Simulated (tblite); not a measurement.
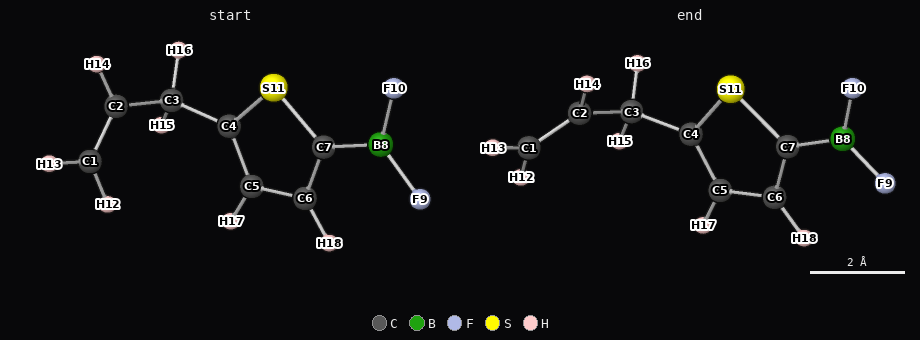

The structure of C$_{7}$H$_{7}$BF$_{2}$S before (left) and after (right) a relaxation, at one scale.

The picture is a ball-and-stick view, seen at a tilt.

Method: tblite 0.8.0, GFN2-xTB geometry optimisation, gas phase. 

**Describe what moved and what it gained.**

The energy falls by 0.749 eV in 109 geometry steps. The largest move after the best rigid fit is that of H12, 1.31 Å. Largest moves by element: H 1.31 Å, C 0.58 Å, F 0.36 Å, B 0.13 Å, S 0.11 Å. Some distances before and after: B8–F9 1.451 → 1.324 Å, B8–F10 1.437 → 1.323 Å, C7–S11 1.682 → 1.743 Å, C4–S11 1.684 → 1.725 Å. Among the angles between lasting bonds that change: F9–B8–F10 120.0° → 114.1°, C3–C2–H14 118.8° → 114.9°, C4–S11–C7 95.9° → 92.0°. Groups turn about C2–C3 by about 50°. The run took 1.6 s on 1 thread of Arm Neoverse N1, with other jobs on the host.
